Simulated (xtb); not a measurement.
# C2H7GaOSi (SMILES [SiH3]O/C=[CH]\[GaH2]): GFN0-xTB

Aim: the vertical singlet–triplet gap of C2H7GaOSi at GFN0-xTB, from 2 runs. 

The results are computed with xtb 6.7.1.

16 further runs of the same task are left out: 16 set aside as unsound or not needed.

### 1 The structure to begin with

The species is C2H7GaOSi (12 atoms), meant as a singlet with charge 0. As SMILES, `[SiH3]O/C=[CH]\[GaH2]`. Geometry: a GFN2-xTB relaxation, a rough one for these elements and not checked as a minimum. This is one conformer, not always the lowest.

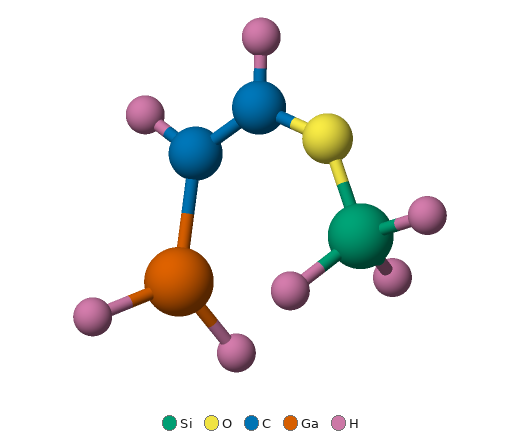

The structure, seen from a chosen angle (silicon teal, oxygen yellow, carbon blue, gallium orange, hydrogen pink).

### 2 Energy and forces at GFN0-xTB

Input file mol.xyz:

```xyz
12

Si    -1.574620     0.093840     0.761790
O     -0.420340    -0.972620     1.155240
C      0.790000    -1.234440     0.633170
C      1.388610    -0.579560    -0.362590
Ga     0.723200     1.062360    -1.290360
H     -2.424720    -0.073810     1.929620
H     -1.029290     1.477520     0.648230
H     -2.201510    -0.268460    -0.515430
H      1.250400    -2.078360     1.146980
H      2.386730    -0.943110    -0.606600
H     -0.505150     1.155270    -2.265260
H      1.616690     2.361370    -1.234790
```

The run is started by

```bash
$ xtb mol.xyz --grad --gfn 0 --parallel 1 > xtb.out 2> xtb.err
```

Log:

```text
* xtb version 6.7.1
   ID    Z sym.   atoms
    1   14 Si     1
    2    8 O      2
    3    6 C      3, 4
    4   31 Ga     5
    5    1 H      6-12

           -------------------------------------------------
          |                Calculation Setup                |
           -------------------------------------------------

          program call               : xtb mol.xyz --grad --gfn 0 --parallel 1
          coordinate file            : mol.xyz
          omp threads                :                     1

           -------------------------------------------------
          |                 G F N 0 - x T B                 |
           -------------------------------------------------

      * Hamiltonian:
        H0-scaling (s, p, d)           2.000000    2.486800    2.270000
        zeta-weighting                 1.000000
      * Dispersion:
        s8                             2.850000
        a1                             0.800000
        a2                             4.600000
        s9                             0.000000
      * Repulsion:
        kExp                           1.500000
        rExp                           1.000000
      * Coulomb:
        alpha                          0.000000
        third order                    atomic
        anisotropic                    false
      * Polar bond correction:
        rad-shift                      0.053700
        strength                      -0.012900
        en-exp                         3.484700
        en-scale                       0.509700

          ...................................................
          :                      SETUP                      :
          :.................................................:
          :  # basis functions                  46          :
          :  # atomic orbitals                  44          :
          :  # shells                           26          :
          :  # electrons                        28          :
          :  electronic temp.          300.0000000     K    :
          :  accuracy                    1.0000000          :
          :  -> integral cutoff          0.2500000E+02      :
          :  -> integral neglect         0.1000000E-07      :
          ...................................................
  Checking positiv definite overlap ...  done.

         #    Occupation            Energy/Eh            Energy/eV
      -------------------------------------------------------------
         1        2.0000           -0.6859981             -18.6670
       ...           ...                  ...                  ...
         8        2.0000           -0.4925581             -13.4032
         9        2.0000           -0.4803427             -13.0708
        10        2.0000           -0.4758046             -12.9473
        11        2.0000           -0.4724917             -12.8572
        12        2.0000           -0.4406965             -11.9920
        13        2.0000           -0.4239766             -11.5370
        14        2.0000           -0.4102428             -11.1633 (HOMO)
        15                         -0.2529019              -6.8818 (LUMO)
        16                         -0.2290827              -6.2337
        17                         -0.2195764              -5.9750
        18                         -0.2104366              -5.7263
        19                         -0.1992147              -5.4209
       ...                                ...                  ...
        44                          1.6942159              46.1020
      -------------------------------------------------------------
                  HL-Gap            0.1573410 Eh            4.2815 eV
             Fermi-level            0.0000000 Eh            0.0000 eV

 EHT (total)                   0 d,  0 h,  0 min,  0.004 sec
 EHT setup                      ...        0 min,  0.000 sec (  2.991%)
 Coordination number            ...        0 min,  0.000 sec (  2.323%)
 EEQ model density              ...        0 min,  0.000 sec (  1.097%)
 D4 Dispersion                  ...        0 min,  0.000 sec (  4.042%)
 Integral evaluation            ...        0 min,  0.001 sec ( 26.607%)
 Cholesky factorization         ...        0 min,  0.000 sec (  1.616%)
 Zeroth order Hamiltonian       ...        0 min,  0.001 sec ( 14.049%)
 Gradient calculation           ...        0 min,  0.002 sec ( 43.153%)

         :::::::::::::::::::::::::::::::::::::::::::::::::::::
         ::                     SUMMARY                     ::
         :::::::::::::::::::::::::::::::::::::::::::::::::::::
         :: total energy             -14.481265916512 Eh    ::
         :: gradient norm              0.034646671385 Eh/a0 ::
         :: HOMO-LUMO gap              4.281465848546 eV    ::
         ::.................................................::
         :: H0 energy                -14.519585555665 Eh    ::
         :: repulsion energy           0.150102743770 Eh    ::
         :: electrostat energy        -0.095984795540 Eh    ::
         :: -> Gsolv                   0.000000000000 Eh    ::
         ::    -> Gsasa                0.000000000000 Eh    ::
         ::    -> Gshift               0.000000000000 Eh    ::
         :: dispersion energy         -0.003589574410 Eh    ::
         :: short-range corr.         -0.012208734667 Eh    ::
         :: add. restraining           0.000000000000 Eh    ::
         :: total charge               0.000000000000 e     ::
         :::::::::::::::::::::::::::::::::::::::::::::::::::::

           -------------------------------------------------
          |                Property Printout                |
           -------------------------------------------------

    * Orbital Energies and Occupations

         #    Occupation            Energy/Eh            Energy/eV
      -------------------------------------------------------------
         1        2.0000           -0.6859981             -18.6670
         2        2.0000           -0.6321437             -17.2015
         3        2.0000           -0.6097669             -16.5926
         4        2.0000           -0.5696672             -15.5014
         5        2.0000           -0.5499673             -14.9654
         6        2.0000           -0.5140400             -13.9877
         7        2.0000           -0.5020966             -13.6627
         8        2.0000           -0.4925581             -13.4032
         9        2.0000           -0.4803427             -13.0708
        10        2.0000           -0.4758046             -12.9473
        11        2.0000           -0.4724917             -12.8572
        12        2.0000           -0.4406965             -11.9920
        13        2.0000           -0.4239766             -11.5370
        14        2.0000           -0.4102428             -11.1633 (HOMO)
        15                         -0.2529019              -6.8818 (LUMO)
        16                         -0.2290827              -6.2337
        17                         -0.2195764              -5.9750
        18                         -0.2104366              -5.7263
        19                         -0.1992147              -5.4209
        20                         -0.1371285              -3.7315
        21                         -0.1232105              -3.3527
        22                         -0.1135326              -3.0894
        23                         -0.1111667              -3.0250
        24                         -0.1058688              -2.8808
        25                         -0.0939249              -2.5558
       ...                                ...                  ...
        44                          1.6942159              46.1020
      -------------------------------------------------------------
                  HL-Gap            0.1573410 Eh            4.2815 eV
             Fermi-level            0.0000000 Eh            0.0000 eV

     #   Z          covCN         q      C6AA      α(0)
     1  14 Si       3.677     0.587   134.550    21.450
     2   8 O        1.624    -0.549    23.802     6.598
     3   6 C        2.837     0.186    25.362     8.227
     4   6 C        2.766    -0.386    41.407    10.505
     5  31 Ga       2.767     0.477   241.255    34.014
     6   1 H        0.921    -0.088     5.174     3.558
     7   1 H        0.909    -0.134     6.942     4.122
     8   1 H        0.917    -0.117     6.211     3.898
     9   1 H        0.925     0.062     2.174     2.306
    10   1 H        0.925     0.112     1.681     2.027
    11   1 H        0.900    -0.076     4.785     3.423
    12   1 H        0.898    -0.074     4.733     3.404

 Mol. C6AA /au·bohr⁶  :       3303.048209
 Mol. C8AA /au·bohr⁸  :     154781.004429
 Mol. α(0) /au        :        103.531000

Wiberg/Mayer (AO) data.
largest (>0.10) Wiberg bond orders for each atom

 ---------------------------------------------------------------------------
     #   Z sym  total        # sym  WBO       # sym  WBO       # sym  WBO
 ---------------------------------------------------------------------------
     1  14 Si   3.853 --     2 O    1.158     6 H    0.879     8 H    0.864
                             7 H    0.806
     2   8 O    2.494 --     1 Si   1.158     3 C    1.150     4 C    0.125
     3   6 C    3.944 --     4 C    1.769     2 O    1.150     9 H    0.952
     4   6 C    3.726 --     3 C    1.769    10 H    0.956     5 Ga   0.806
                             2 O    0.125
     5  31 Ga   2.756 --    11 H    0.832    12 H    0.831     4 C    0.806
     6   1 H    0.909 --     1 Si   0.879
     7   1 H    0.919 --     1 Si   0.806
     8   1 H    0.914 --     1 Si   0.864
     9   1 H    1.002 --     3 C    0.952
    10   1 H    0.997 --     4 C    0.956
    11   1 H    0.868 --     5 Ga   0.832
    12   1 H    0.867 --     5 Ga   0.831
 ---------------------------------------------------------------------------

Topologies differ in total number of bonds
Writing topology from bond orders to xtbtopo.mol

 dipole moment from electron density (au)
     X       Y       Z
  -0.5929  -0.5702   0.8052  total (Debye):    2.926

           -------------------------------------------------
          | TOTAL ENERGY              -14.481265916512 Eh   |
          | GRADIENT NORM               0.034646671385 Eh/α |
          | HOMO-LUMO GAP               4.281465848546 eV   |
           -------------------------------------------------

------------------------------------------------------------------------
------------------------------------------------------------------------
 total:
 * wall-time:     0 d,  0 h,  0 min,  0.019 sec
 *  cpu-time:     0 d,  0 h,  0 min,  0.019 sec
 * ratio c/w:     1.000 speedup
 SCF:
 * wall-time:     0 d,  0 h,  0 min,  0.004 sec
 *  cpu-time:     0 d,  0 h,  0 min,  0.004 sec
 * ratio c/w:     0.999 speedup
```

Standard error:

```text
normal termination of xtb
```

Run time: 0.052 s. Hardware: 1 thread of AMD EPYC 7R13 (Zen 3), shared host.

(Continued in part 2 of 2.)
